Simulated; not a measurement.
A series of calculations on GeH5O2F

## 1. Relaxation

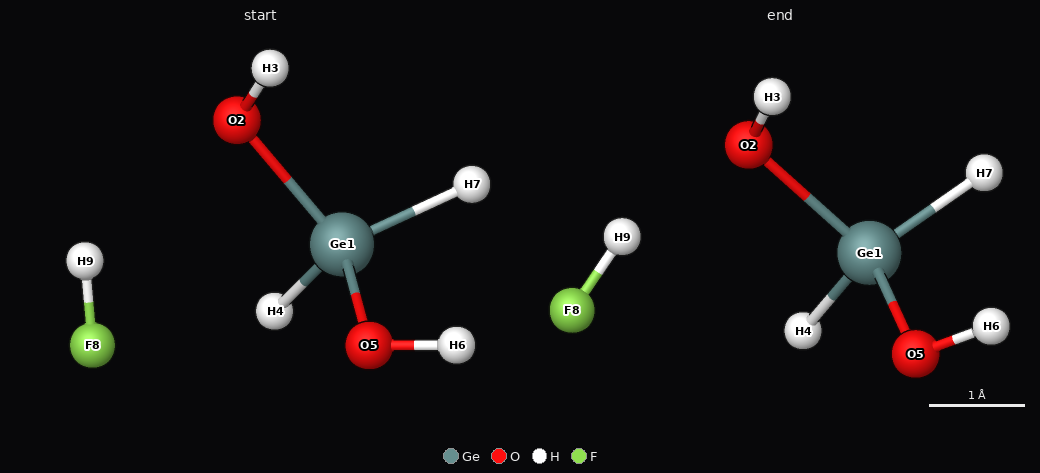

The structure of GeH5O2F before (left) and after (right) a relaxation, at one scale.

Style: ball-and-stick. Shown at a tilt.

The run was meant to prepare an end point of a later path (reaction) calculation, from a guessed geometry; whether the relaxed structure still is that end point isn't judged here.

Theory: RKS PBE0/def2-SVP. (no spin polarisation; force threshold 0.03 eV/Å; at most 50 steps)

Q: Summarise the run.

A: The atom that moves furthest after the best rigid fit is F8 (0.56 Å). Largest moves by element: F 0.56 Å, H 0.38 Å, O 0.30 Å, Ge 0.12 Å. Near-neighbour distances that change, for instance: Ge1–O2 1.780 → 1.802 Å, F8–H9 0.923 → 0.942 Å, Ge1–H7 1.551 → 1.540 Å, Ge1–O5 1.775 → 1.768 Å. Bond angles that change, for instance: H4–Ge1–O5 112.8° → 109.3°, O5–Ge1–H7 106.9° → 109.3°. Among other motions, groups turn about Ge1–O5 by about 20°. After 8 accepted moves (9 points after the start) the energy has fallen by 4.69 kcal/mol. The largest force component goes from 0.36 to 0.014 eV/Å. The line search rejected the trial step at point 3 of the run, counted from 0.

## 2. Relaxation

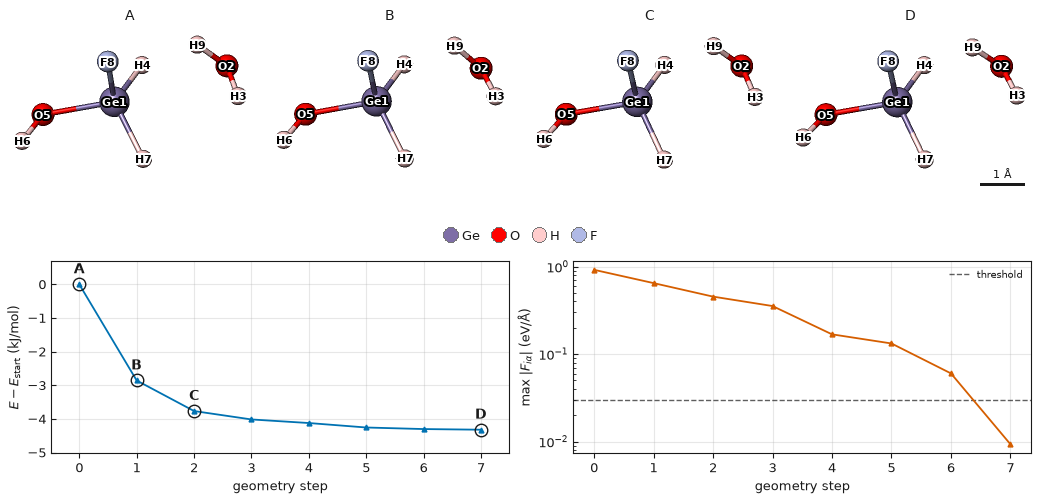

Frames of a relaxation of GeH$_{5}$O$_{2}$F, marked on the history of the run. The picture is a ball-and-stick view, seen at a tilt.

The run was meant to prepare an end point of a later path (reaction) calculation, from a guessed geometry; whether the relaxed structure still is that end point isn't judged here.

These are results of RKS PBE0/def2-SVP, not measurements.

The input:
```yaml
crystal:
  periodic: [false, false, false]
  atoms:
    - { symbol: Ge, position_ang: [-0.207716, 0.436571, -0.270415] }
    - { symbol: O, position_ang: [0.622923, -0.338035, 2.470854] }
    - { symbol: H, position_ang: [-0.192605, -0.529265, 2.952665] }
    - { symbol: H, position_ang: [1.178226, -0.163472, -0.456134] }
    - { symbol: O, position_ang: [-0.617422, 1.139092, -1.842516] }
    - { symbol: H, position_ang: [-1.518522, 1.477101, -1.88297] }
    - { symbol: H, position_ang: [-1.357346, -0.446871, 0.230921] }
    - { symbol: F, position_ang: [-0.113306, 1.766027, 0.815993] }
    - { symbol: H, position_ang: [0.638668, 0.644952, 2.449202] }
basis:
  gaussian: { orbitals: def2-SVP }
hamiltonian:
  xc: pbe0
relax:
  f_tol: 0.03
  max_steps: 50
```

Run as
```bash
dft run input.yaml --threads 2 --pin off --max-ram 3072MiB --backend cpu --events-out ev --progress --plain --runs-dir out
```

Question: What happens along the run?

Answer: The atom that moves furthest after the best rigid fit is O2 (0.13 Å). Largest moves by element: O 0.13 Å, H 0.13 Å, Ge 0.07 Å, F 0.05 Å. Some distances before and after: Ge1–O2 2.967 → 2.776 Å, Ge1–F8 1.719 → 1.765 Å, O2–H9 0.983 → 0.969 Å. Over 7 geometry steps the energy falls by 4.32 kJ/mol. Largest force component: 0.92 eV/Å at the start, 0.0093 eV/Å at the end. Cost: 17 s on 2 threads of Arm Neoverse V2, on a shared host, peak memory 0.21 GiB. From step 0 to 1: O2 moves most (0.17 Å), energy −2.86 kJ/mol. From step 1 to 2: O2 moves most (0.06 Å), energy −0.91 kJ/mol. From step 2 to 7: H3 moves most (0.06 Å), energy −0.55 kJ/mol.

| step | E − E(0), kJ/mol | largest force component, eV/Å |
| --- | --- | --- |
| 0 | 0.00 | 0.9204 |
| 1 | -2.86 | 0.6489 |
| 2 | -3.77 | 0.4545 |
| 3 | -4.01 | 0.3547 |
| 4 | -4.12 | 0.1683 |
| 5 | -4.25 | 0.1323 |
| 6 | -4.30 | 0.0602 |
| 7 | -4.32 | 0.0093 |

## 3. Path

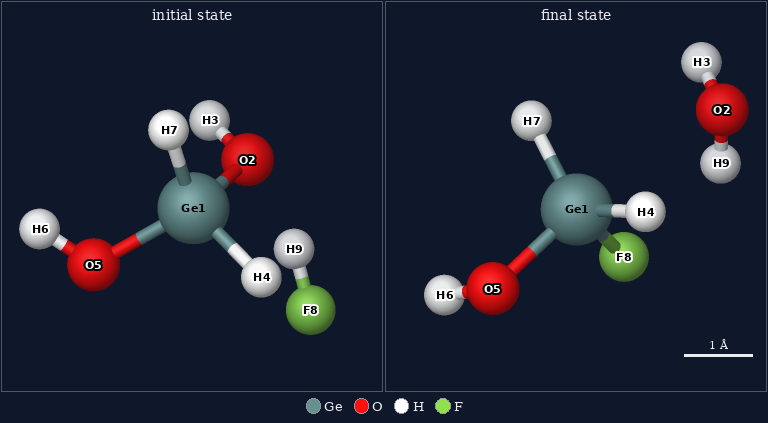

The two relaxed end points of a path for GeH5O2F. Style: ball-and-stick. Shown from a free direction.

All numbers below come from RKS PBE0/def2-SVP.

Settings: 7 movable images; climbing image; force threshold 0.05 eV/Å; iteration limit 60.

Start:
```xyz
9

Ge   -0.1529   -0.1268   -0.1062
O    -0.0749    0.0655    1.6839
H    -0.9313    0.0645    2.1255
H     1.2709    0.1251   -0.5733
O    -1.2171    1.1151   -0.7784
H    -2.1167    0.8106   -0.9349
H    -0.7436   -1.5185   -0.4015
F     1.4811    2.0817    1.6016
H     0.9174    1.3689    1.8509
```

End:
```xyz
9

Ge   -0.2744    0.3808   -0.2106
O     0.8792   -0.1606    2.2561
H     0.2178   -0.4990    2.8698
H     1.1442   -0.0488   -0.5458
O    -0.9159    0.9997   -1.7393
H    -1.8206    1.3241   -1.6790
H    -1.2761   -0.5995    0.4091
F    -0.2466    1.7936    0.8465
H     0.7252    0.7958    2.2609
```

Question: Predict the minimum-energy path and its barrier.

Answer: The energy climbs by 63.7 kJ/mol to image 4 and then falls by 94.6 kJ/mol, so the end point sits at −30.9 kJ/mol. Breaking: F8–H9 (0.94 → 1.23 at the top → 1.99 Å), Ge1–O2 (1.80 → 1.99 at the top → 2.78 Å). Forming: Ge1–F8 (3.23 → 2.04 at the top → 1.76 Å), O2–H9 (1.65 → 1.12 at the top → 0.97 Å). The band converged in 15 iterations, with a climbing image at the top. At the top, the vibrational analysis gives one imaginary mode (498i cm⁻¹), as a transition state must have.

Energies of the converged images:

```json
{"image": "0", "path (Å)": "0.00", "E (kJ/mol)": "0.0"}
{"image": "1", "path (Å)": "0.44", "E (kJ/mol)": "0.8"}
{"image": "2", "path (Å)": "0.88", "E (kJ/mol)": "6.5"}
{"image": "3", "path (Å)": "1.32", "E (kJ/mol)": "31.0"}
{"image": "4", "path (Å)": "1.76", "E (kJ/mol)": "63.7"}
{"image": "5", "path (Å)": "2.58", "E (kJ/mol)": "26.3"}
{"image": "6", "path (Å)": "3.40", "E (kJ/mol)": "-11.0"}
{"image": "7", "path (Å)": "4.22", "E (kJ/mol)": "-24.6"}
{"image": "8", "path (Å)": "5.04", "E (kJ/mol)": "-30.9"}
```

The geometry at the top of the path:

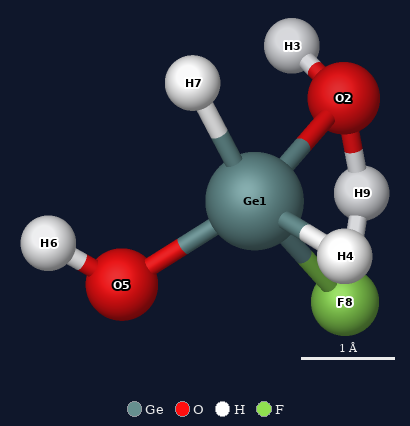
